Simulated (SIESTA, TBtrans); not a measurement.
# 13 atomic layers of Ge(001), Ge-terminated, between Pt(100) leads (relaxed at zero bias, lead layers held): electron transport, part 2 of 3

A study of how the conductance of 13 atomic layers of Ge(001), Ge-terminated, between Pt(100) leads (relaxed at zero bias, lead layers held) changes with the level of theory. The current runs along the third cell vector; the first and last atoms are layers of the leads.

SIESTA 5.4.2 and TBtrans 5.4.2; PBE, numerical atomic orbitals (DZP), PseudoDojo norm-conserving files converted to PSML; other levels are named step by step (the session's first sound run).

So far. Step 2 (Relaxing the channel): The path lists 5 of the run's 6 geometries; the energy of the last one is missing from the table. From the first geometry to the last the energy changes by -0.411 eV. Step 3 (The electrode): SIESTA lists orbital radii in bohr. The longest on the lead's atoms, 6.39 bohr, is 3.38 Å, so two such orbitals overlap up to 6.77 Å; the nearest atoms of layers two apart are 10.12 Å apart. The projectors of the pseudopotentials let the Hamiltonian reach a little farther than the overlap.

## 4. The junction at zero bias, case PBE, DZP, periodic

This step: PBE, numerical atomic orbitals (DZP), PseudoDojo norm-conserving files converted to PSML; periodic run of the junction (SIESTA 5.4.2).

System of this step: 13 atomic layers of Ge(001), Ge-terminated, between Pt(100) leads as built, then relaxed. The cell holds 39 atoms: 26 Pt and 13 Ge. Cell: a = 3.970 Å, b = 3.970 Å, c = 44.974 Å, α = 90.0°, β = 90.0°, γ = 90.0°. Regions: left electrode layer, 8 atoms (8 Pt); scattering region, 23 atoms (10 Pt and 13 Ge); right electrode layer, 8 atoms (8 Pt). The structure's axis is c.

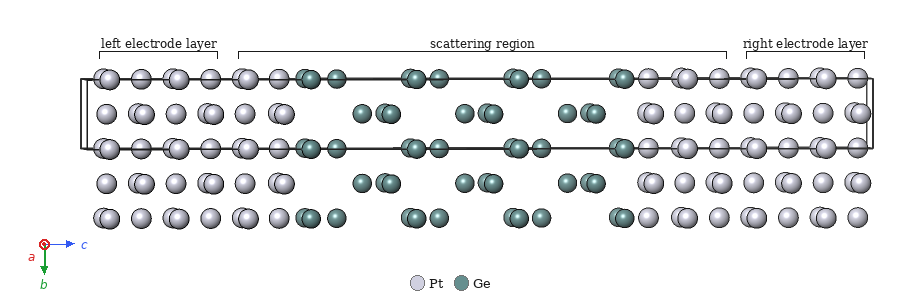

The cell of this step (platinum light grey, germanium teal). 1×2×1 cells are drawn. Some periodic images of atoms are drawn too.

The junction runs as a periodic cell, and its Hamiltonian is saved for the transmission.

The input, DEV.fdf:

```
SystemLabel DEV
NumberOfAtoms 39
NumberOfSpecies 2
%block ChemicalSpeciesLabel
  1 78 Pt
  2 32 Ge
%endblock ChemicalSpeciesLabel
LatticeConstant 1.0 Ang
%block LatticeVectors
  3.970000 0.000000 0.000000
  0.000000 3.970000 0.000000
  0.000000 0.000000 44.974065
%endblock LatticeVectors
AtomicCoordinatesFormat Ang
%block AtomicCoordinatesAndAtomicSpecies
  0.000000 0.000000 0.992500 1
  1.985000 1.985000 0.992500 1
  1.985000 0.000000 2.977500 1
  0.000000 1.985000 2.977500 1
  0.000000 0.000000 4.962500 1
  1.985000 1.985000 4.962500 1
  1.985000 0.000000 6.947500 1
  0.000000 1.985000 6.947500 1
  -0.000000 -0.000000 8.928942 1
  1.985000 1.985000 8.912832 1
  1.985000 -0.000000 10.861580 1
  0.000000 1.985000 10.988519 1
  -0.000000 -0.000000 12.521679 2
  1.985000 -0.000000 14.164763 2
  1.985000 1.985000 15.621340 2
  -0.000000 1.985000 17.106263 2
  0.000000 -0.000000 18.559729 2
  1.985000 0.000000 20.028374 2
  1.985000 1.985000 21.494436 2
  0.000000 1.985000 22.960504 2
  0.000000 0.000000 24.429158 2
  1.985000 0.000000 25.882775 2
  1.985000 1.985000 27.367648 2
  -0.000000 1.985000 28.824753 2
  0.000000 -0.000000 30.467469 2
  1.985000 0.000000 32.001675 1
  -0.000000 1.985000 32.131002 1
  -0.000000 -0.000000 34.064886 1
  1.985000 1.985000 34.082907 1
  1.985000 -0.000000 36.060691 1
  -0.000000 1.985000 36.039213 1
  0.000000 0.000000 38.026565 1
  1.985000 1.985000 38.026565 1
  1.985000 0.000000 40.011565 1
  0.000000 1.985000 40.011565 1
  0.000000 0.000000 41.996565 1
  1.985000 1.985000 41.996565 1
  1.985000 0.000000 43.981565 1
  0.000000 1.985000 43.981565 1
%endblock AtomicCoordinatesAndAtomicSpecies
XC.Functional GGA
XC.Authors PBE
PAO.BasisSize DZP
PAO.EnergyShift 0.01 Ry
PAO.SplitNorm 0.15
Mesh.Cutoff 300 Ry
ElectronicTemperature 300 K
Spin non-polarized
MaxSCFIterations 200
SCF.MustConverge true
SCF.DM.Tolerance 0.0001
SCF.H.Tolerance 0.001 eV
SCF.Mixer.Method Pulay
SCF.Mixer.Weight 0.05
SCF.Mixer.History 10
WriteMullikenPop 1
%block kgrid.MonkhorstPack
  8 0 0 0.0
  0 8 0 0.0
  0 0 2 0.0
%endblock kgrid.MonkhorstPack
%block TS.Elecs
  Left
  Right
%endblock TS.Elecs
%block TS.Elec.Left
  HS ELEC.TSHS
  DM-init bulk
  chemical-potential Left
  semi-inf-direction -A3
  electrode-position 1
  bulk true
  Eta 0.0001 eV
  Out-of-core false
  tbt.Out-of-core false
%endblock TS.Elec.Left
%block TS.Elec.Right
  HS ELEC.TSHS
  DM-init bulk
  chemical-potential Right
  semi-inf-direction +A3
  electrode-position end -1
  bulk true
  Eta 0.0001 eV
  Out-of-core false
  tbt.Out-of-core false
%endblock TS.Elec.Right
%block TS.ChemPots
  Left
  Right
%endblock TS.ChemPots
%block TS.ChemPot.Left
  mu V/2
  contour.eq
    begin
      C-Left
      T-Left
    end
%endblock TS.ChemPot.Left
%block TS.Contour.C-Left
  part circle
  from -120.0 eV + V/2 to -10 kT + V/2
  points 40
  method g-legendre
%endblock TS.Contour.C-Left
%block TS.Contour.T-Left
  part tail
  from prev to inf
  points 10
  method g-fermi
%endblock TS.Contour.T-Left
%block TS.ChemPot.Right
  mu -V/2
  contour.eq
    begin
      C-Right
      T-Right
    end
%endblock TS.ChemPot.Right
%block TS.Contour.C-Right
  part circle
  from -120.0 eV - V/2 to -10 kT - V/2
  points 40
  method g-legendre
%endblock TS.Contour.C-Right
%block TS.Contour.T-Right
  part tail
  from prev to inf
  points 10
  method g-fermi
%endblock TS.Contour.T-Right
TS.Elecs.Neglect.Principal true
TS.Contours.Eq.Pole 2.5 eV
%block TS.Contours.nEq
  neq
%endblock TS.Contours.nEq
%block TS.Contour.nEq.neq
  part line
  from -|V|/2 - 5 kT to |V|/2 + 5 kT
  delta 0.02 eV
  method mid-rule
%endblock TS.Contour.nEq.neq
Diag.ParallelOverK true
SaveElectrostaticPotential true
DM.UseSaveDM true
SolutionMethod diagon
TS.HS.Save true
```

Started as:

```sh
$ OMP_NUM_THREADS=1 mpirun -n 4 siesta DEV.fdf > periodic.scf0.out
```

Output:

```text
[set-up: chosen lines alone; mixer, timer, moment and ruler lines and repeats of a warning are left out throughout]
                           *  WELCOME TO SIESTA  *
reinit: Reading from file DEV.fdf
reinit: System Label: DEV
Semicore shell(s) with  8 electrons included in the valence for Pt
Semicore shell(s) with 10 electrons included in the valence for Ge
# WARNING: This information might be incomplete!
siesta: System type = bulk
initatomlists: Number of atoms, orbitals, and projectors:     39   728  1066
redata: Spin configuration                          = none
redata: Mesh Cutoff                                 =   300.0000 Ry
redata: Max. number of SCF Iter                     =      200
Total number of electrons:   650.000000
siesta: k-grid: Number of k-points = 77
Attempting to read DM from file... Failed...
InitMesh: MESH = 48 x 48 x 480 = 1105920
InitMesh: Mesh cutoff (required, used) =   300.000   314.818 Ry
[...]
iscf     Eharris(eV)        E_KS(eV)     FreeEng(eV)     dDmax    Ef(eV) dHmax(eV)
   scf:    1   -97561.438512  -115158.875068  -115158.947550  0.992684 -0.083208668.117669
   scf:    2  1814569.969908   476489.524828   476489.491464 54.112483 -1.715249**********
   scf:    3  -156497.285717  -122886.528687  -122886.590116 54.226941 -1.972769194.144065
   scf:    4  -119979.297512  -122373.535589  -122373.615800  0.643562 -1.840249309.746527
   scf:    5  -122816.547631  -122905.499435  -122905.579731  0.279132 -1.845794243.533953
   scf:    6  -123970.238110  -123674.595357  -123674.681494  0.246991 -1.815304130.516580
   scf:    7  -123852.239136  -123897.822997  -123897.924172  0.313021 -1.787403 22.244704
   scf:    8  -123902.484363  -123904.470698  -123904.572908  0.055231 -1.807703 18.346015
   scf:    9  -123813.588810  -123896.387321  -123896.489724  0.354046 -2.054773 49.497101
   scf:   10  -123902.435738  -123899.471315  -123899.573677  0.007748 -2.056345 47.660346
   scf:   11  -123937.387935  -123929.057202  -123929.159284  0.130841 -2.391341 29.072871
   scf:   12  -123889.394912  -123915.505179  -123915.608542  0.100901 -2.590240 37.784844
   scf:   13  -123878.190362  -123933.886857  -123933.995639  0.105830 -2.713889 22.036012
   scf:   14  -123949.842439  -123945.283048  -123945.390738  0.040891 -2.750148  6.313075
   scf:   15  -123946.959628  -123946.575202  -123946.684281  0.024041 -2.785931  1.720395
   scf:   16  -123945.218079  -123946.244471  -123946.353823  0.013622 -2.798550  4.924209
   scf:   17  -123946.699062  -123946.653821  -123946.763491  0.008366 -2.807415  1.220606
   scf:   18  -123946.676398  -123946.669238  -123946.779108  0.002706 -2.807866  0.556687
   scf:   19  -123946.670961  -123946.671868  -123946.781990  0.002894 -2.812590  0.380209
   scf:   20  -123946.674556  -123946.674143  -123946.784524  0.003319 -2.816549  0.213806
   scf:   21  -123946.673147  -123946.674217  -123946.784731  0.001560 -2.819467  0.245453
   scf:   22  -123946.681190  -123946.678473  -123946.789194  0.003280 -2.816864  0.089560
   scf:   23  -123946.679074  -123946.678888  -123946.789668  0.000978 -2.816813  0.091112
   scf:   24  -123946.679175  -123946.679075  -123946.789899  0.000573 -2.817055  0.060663
   scf:   25  -123946.679266  -123946.679220  -123946.790096  0.000713 -2.816548  0.045543
   scf:   26  -123946.679253  -123946.679275  -123946.790181  0.000532 -2.816069  0.054834
   scf:   27  -123946.679229  -123946.679270  -123946.790206  0.000308 -2.816651  0.050016
   scf:   28  -123946.679234  -123946.679287  -123946.790241  0.000206 -2.816575  0.024818
   scf:   29  -123946.679226  -123946.679283  -123946.790237  0.000197 -2.816859  0.032511
   scf:   30  -123946.679271  -123946.679288  -123946.790266  0.000250 -2.817122  0.013556
   scf:   31  -123946.679259  -123946.679274  -123946.790273  0.000150 -2.817495  0.012418
   scf:   32  -123946.679244  -123946.679260  -123946.790279  0.000139 -2.817687  0.011203
   scf:   33  -123946.679254  -123946.679258  -123946.790285  0.000123 -2.817734  0.007943
   scf:   34  -123946.679256  -123946.679257  -123946.790289  0.000127 -2.817727  0.003509
   scf:   35  -123946.679255  -123946.679256  -123946.790290  0.000100 -2.817725  0.001813
   scf:   36  -123946.679254  -123946.679255  -123946.790291  0.000030 -2.817721  0.001947
   scf:   37  -123946.679246  -123946.679251  -123946.790292  0.000066 -2.817693  0.001681
   scf:   38  -123946.679247  -123946.679249  -123946.790292  0.000017 -2.817701  0.000875
SCF Convergence by DM+H criterion
max |DM_out - DM_in|         :     0.0000173906
max |H_out - H_in|      (eV) :     0.0008753050
SCF cycle converged after 38 iterations
[...]
siesta: E_KS(eV) =          -123946.6792
[...]
Max    0.354701    constrained
[...]
siesta: Final energy (eV):
siesta:  Band Struct. =  -19516.973790
siesta:       Kinetic =   50100.996037
siesta:       Hartree =  220214.309796
siesta:         Edftu =       0.000000
siesta:       Eso     =       0.000000
siesta:    Ext. field =       0.000000
siesta:         Exch. =  -23103.406830
siesta:         Corr. =   -1426.897205
siesta:     Bulk bias =       0.000000
siesta:   Exch.-corr. =  -24530.304034
siesta:  Ion-electron = -492843.067600
siesta:       Ion-ion =  123111.386552
siesta:       Ekinion =       0.000000
siesta: D3 dispersion =       0.000000
siesta:         Total = -123946.679249
siesta:         Fermi =      -2.817701
[...]
WARNING: BASIS_ENTHALPY and BASIS_HARRIS_ENTHALPY files are deprecated. They will be removed in future releases.
[...]
Job completed
Job completed
```

Wall time 24 min (4 MPI ranks of Arm Neoverse V1, shared host); peak memory 1.7 GiB.

Numbers from this step:

```yaml
free_energy: -123946.7903 eV
fermi_energy: -2.818 eV
orbitals: 728
lead_step: -0.003318 eV
```

This run is periodic; the leads' self-energies come in only at the next step. Counted from each run's Fermi level, the end layer's on-site energies lie 0.0033 eV from those of the bulk electrode, a small step on average. The largest force on an atom between the electrode layers is 0.35 eV/Å.

## 5. Transmission at zero bias, case PBE, DZP, periodic

This step: PBE, numerical atomic orbitals (DZP), PseudoDojo norm-conserving files converted to PSML; Hamiltonian of the periodic cell between leads' self-energies (TBtrans 5.4.2).

With the Hamiltonian fixed, the transmission follows on an energy grid along the real axis; no further self-consistency is needed.

The input, TBT.fdf:

```
TS.Voltage 0 eV
TBT.HS DEV.TSHS
%block TBT.k
  14 0 0 0.0
  0 14 0 0.0
  0 0 1 0.0
%endblock TBT.k
%block TBT.Contour.line
  from -1.02 eV to 1.02 eV
  delta 0.04 eV
  method mid-rule
%endblock TBT.Contour.line
TBT.T.Bulk true
TBT.DOS.Gf true
TBT.T.Eig 0
TBT.Elecs.Eta 0.0001 eV
%include DEV.fdf
```

Started as:

```sh
$ OMP_NUM_THREADS=1 mpirun -n 4 tbtrans TBT.fdf > periodic.tbt0.out
```

Output:

```text
[set-up: chosen lines alone; mixer, timer, moment and ruler lines and repeats of a warning are left out throughout]
                           *  WELCOME TO TBtrans  *
reinit: Reading from file TBT.fdf
reinit: System Label: DEV
tbt: Number of transport k-points = 100
tbt: Electronic temperature (reference)             =  300.0000 K
tbt: No applied bias
tbt:           >> Electrodes <<
tbt: >> Left
tbt:   Chemical shift                               =    0.000000 eV
tbt:   Electronic temperature                       =  300.000000 K
tbt:   Electrode self-energy imaginary Eta          =  0.1000E-03 eV
tbt: >> Right
tbt:   Chemical shift                               =    0.000000 eV
tbt:   Electronic temperature                       =  300.000000 K
tbt:   Electrode self-energy imaginary Eta          =  0.1000E-03 eV
ts:              >> TBtrans contour <<
 Left principal cell is perfect!
 Right principal cell is perfect!
Region (23): [A]-device
  [ 9 -- 31 ]
  [ 1 -- 8 ]
  [ 9 -- 14 ]
  [ 32 -- 39 ]
  [ 25 -- 31 ]
Region (5): [TRI] device region
tbt: [memory] sum of electrode and sparse: 16.356 MB
tbt: Estimated file size of DEV.TBT.nc: 14.232 MB
[...]
Currents (ensure entire Fermi function window):
Left -> Right, V [V] / I [A]:  0.00000     V /  0.00000     A
Left -> Right, V [V] / P [W]:  0.00000     V /  0.00000     W
```

Wall time 9.5 min (4 MPI ranks); peak memory 0.27 GiB.

This step gave:

```
transmission at the Fermi level : 0.1190
open channels of the lead       : 4.118
conductance                     : 0.1201 G₀
conductance per area            : 5.91e13 S/m²
```

One spin. Transmission against energy, zero at the Fermi level:

| energy (eV) | transmission |
| --- | --- |
| -1.000 | 0.289 |
| -0.800 | 0.186 |
| -0.640 | 0.179 |
| -0.600 | 0.172 |
| -0.400 | 0.102 |
| -0.280 | 0.162 |
| -0.200 | 0.125 |
| 0.000 | 0.119 |
| 0.200 | 0.0899 |
| 0.400 | 0.0569 |
| 0.600 | 0.116 |
| 0.800 | 0.156 |
| 1.000 | 0.226 |

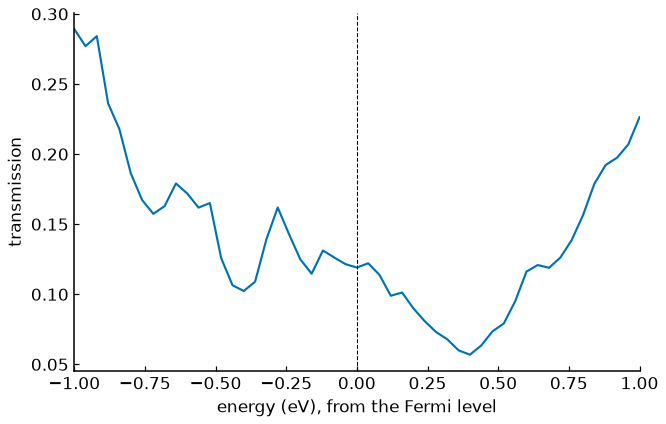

Transmission against energy.

At the mean Fermi level; k in fractions of b1, b2. Transmission by k, the first 40 of 100 rows:

| k1 | k2 | weight | t |
| --- | --- | --- | --- |
| -0.4286 | 0 | 0.0102 | 0.188 |
| -0.3571 | 0 | 0.0102 | 0.1467 |
| -0.2857 | 0 | 0.0102 | 0.1191 |
| -0.2143 | 0 | 0.0102 | 0.2569 |
| -0.1429 | 0 | 0.0102 | 0.261 |
| -0.07143 | 0 | 0.0102 | 1.465 |
| 0 | 0 | 0.005102 | 0.8155 |
| 0.5 | 0 | 0.005102 | 0.1242 |
| -0.4286 | 0.07143 | 0.0102 | 0.1421 |
| -0.3571 | 0.07143 | 0.0102 | 0.1154 |
| -0.2857 | 0.07143 | 0.0102 | 0.0768 |
| -0.2143 | 0.07143 | 0.0102 | 0.5005 |
| -0.1429 | 0.07143 | 0.0102 | 0.2734 |
| -0.07143 | 0.07143 | 0.0102 | 0.261 |
| 0 | 0.07143 | 0.0102 | 1.438 |
| 0.07143 | 0.07143 | 0.0102 | 0.261 |
| 0.1429 | 0.07143 | 0.0102 | 0.2734 |
| 0.2143 | 0.07143 | 0.0102 | 0.5005 |
| 0.2857 | 0.07143 | 0.0102 | 0.0768 |
| 0.3571 | 0.07143 | 0.0102 | 0.1154 |
| 0.4286 | 0.07143 | 0.0102 | 0.1421 |
| 0.5 | 0.07143 | 0.0102 | 0.04989 |
| -0.4286 | 0.1429 | 0.0102 | 0.003142 |
| -0.3571 | 0.1429 | 0.0102 | 6.47e-4 |
| -0.2857 | 0.1429 | 0.0102 | 0.01265 |
| -0.2143 | 0.1429 | 0.0102 | 0.01823 |
| -0.1429 | 0.1429 | 0.0102 | 0.5359 |
| -0.07143 | 0.1429 | 0.0102 | 0.2709 |
| 0 | 0.1429 | 0.0102 | 0.2614 |
| 0.07143 | 0.1429 | 0.0102 | 0.2709 |
| 0.1429 | 0.1429 | 0.0102 | 0.5359 |
| 0.2143 | 0.1429 | 0.0102 | 0.01823 |
| 0.2857 | 0.1429 | 0.0102 | 0.01265 |
| 0.3571 | 0.1429 | 0.0102 | 6.47e-4 |
| 0.4286 | 0.1429 | 0.0102 | 0.003142 |
| 0.5 | 0.1429 | 0.0102 | 0.001292 |
| -0.4286 | 0.2143 | 0.0102 | 1.72e-4 |
| -0.3571 | 0.2143 | 0.0102 | 1.75e-4 |
| -0.2857 | 0.2143 | 0.0102 | 0.00446 |
| -0.2143 | 0.2143 | 0.0102 | 0.009654 |

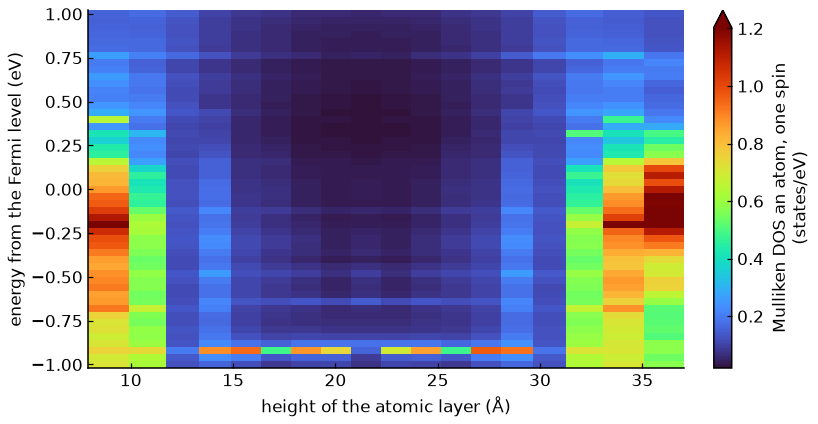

Mulliken DOS an atom, one spin over height of the atomic layer and energy from the Fermi level.

One spin. Open channels of the lead against energy, zero at the Fermi level:

| energy (eV) | open channels of the lead |
| --- | --- |
| -1.000 | 3.94 |
| -0.920 | 3.94 |
| -0.800 | 3.92 |
| -0.720 | 4.00 |
| -0.600 | 4.26 |
| -0.520 | 4.26 |
| -0.400 | 4.26 |
| -0.320 | 4.53 |
| -0.200 | 5.02 |
| -0.120 | 4.89 |
| 0.000 | 4.12 |
| 0.120 | 3.07 |
| 0.200 | 2.47 |
| 0.320 | 2.37 |
| 0.400 | 1.86 |
| 0.480 | 1.58 |
| 0.600 | 1.62 |
| 0.720 | 1.78 |
| 0.800 | 1.70 |
| 0.880 | 1.70 |
| 1.000 | 1.70 |

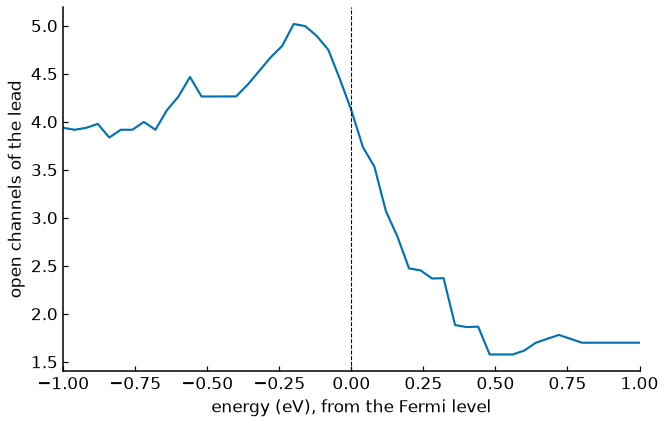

Open channels of the lead, plotted against energy.

One spin; device region. The density of states, device by energy, zero at the Fermi level; read off at these points:

| energy (eV) | density of states, device (states/eV) |
| --- | --- |
| -1.000 | 7.94 |
| -0.920 | 15.4 |
| -0.880 | 8.68 |
| -0.760 | 7.34 |
| -0.640 | 8.42 |
| -0.520 | 8.65 |
| -0.400 | 8.07 |
| -0.280 | 9.39 |
| -0.200 | 12.2 |
| -0.160 | 10.5 |
| -0.040 | 8.98 |
| 0.000 | 8.38 |
| 0.040 | 7.78 |
| 0.160 | 6.21 |
| 0.280 | 3.94 |
| 0.320 | 5.01 |
| 0.400 | 4.24 |
| 0.520 | 2.67 |
| 0.640 | 3.05 |
| 0.760 | 3.59 |
| 0.880 | 2.40 |
| 1.000 | 2.63 |

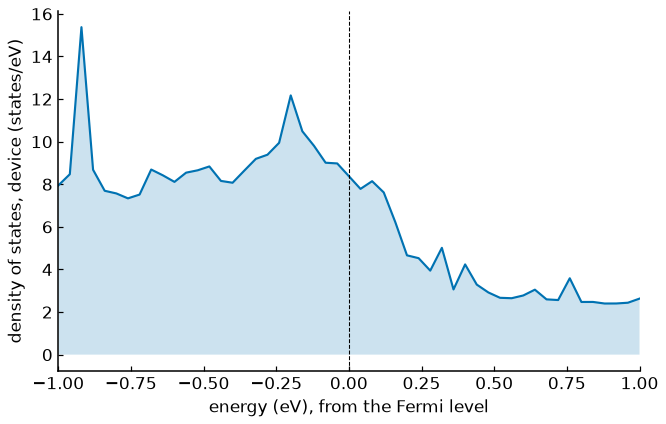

Density of states, device, plotted against energy.

The conductance is 0.120 G0. By hand: With G0 = 2e²/h = 77.48 µS, G = 0.120 × 77.48 µS = 9.31 µS, a resistance of 107 kΩ a cell. Per area that is a resistance of 0.0169 Ω µm².

## 6. Self-consistent junction, 0 V, case basis SZP

This step: PBE, numerical atomic orbitals (SZP), PseudoDojo norm-conserving files converted to PSML; periodic run of the junction (SIESTA 5.4.2).

Changed here: basis SZP. A smaller basis is cheaper as a rule and a larger one more complete; the conductance shows what that is worth. The electrode was run again at this level first.

Changes to DEV.fdf since step 4:

```diff
@@ -57,3 +57,3 @@
 XC.Authors PBE
-PAO.BasisSize DZP
+PAO.BasisSize SZP
 PAO.EnergyShift 0.01 Ry
@@ -88,3 +88,3 @@
   Eta 0.0001 eV
-  Out-of-core false
+  Out-of-core true
   tbt.Out-of-core false
@@ -99,3 +99,3 @@
   Eta 0.0001 eV
-  Out-of-core false
+  Out-of-core true
   tbt.Out-of-core false
```

Started as:

```sh
$ OMP_NUM_THREADS=1 mpirun -n 4 siesta DEV.fdf > szp.scf0.out
```

Output:

```text
[...]
initatomlists: Number of atoms, orbitals, and projectors:     39   520  1066
siesta: k-grid: Number of k-points = 77
Attempting to read DM from file... Failed...
InitMesh: MESH = 48 x 48 x 480 = 1105920
[...]
iscf     Eharris(eV)        E_KS(eV)     FreeEng(eV)     dDmax    Ef(eV) dHmax(eV)
[...]
scf:   35  -123938.754029  -123938.754032  -123938.865982  0.000038 -2.902286  0.002707
   scf:   36  -123938.754026  -123938.754029  -123938.865982  0.000035 -2.902297  0.001053
   scf:   37  -123938.754024  -123938.754027  -123938.865983  0.000039 -2.902319  0.001082
   scf:   38  -123938.754027  -123938.754027  -123938.865983  0.000010 -2.902316  0.000561
[...]
SCF Convergence by DM+H criterion
max |DM_out - DM_in|         :     0.0000100420
max |H_out - H_in|      (eV) :     0.0005609771
SCF cycle converged after 38 iterations
siesta:         Total = -123938.754027
siesta:         Fermi =      -2.902316
Job completed
```

Wall time 9.2 min (4 MPI ranks); peak memory 1.4 GiB.

Numbers from this step:

```yaml
free_energy: -123938.8660 eV
fermi_energy: -2.902 eV
orbitals: 520
lead_step: -0.005290 eV
```

Counted from each run's Fermi level, the end layer's on-site energies lie 0.0053 eV from those of the bulk electrode, a small step on average. The largest force on an atom between the electrode layers is 0.41 eV/Å.

(Continued in part 3 of 3.)

[Logs are printed without paths, hosts, clocks, repeated set-up lines and the standing remarks that a program may print on its own settings, such as how far it seeks lower states.]

[Hosts, paths, dates, database ids (printed as entryN), source tags and the programs' standing remarks are cut or masked in the printed files.]

[The hand estimate by Mott's formula is printed only where it lies within 25 % of the full integral.]
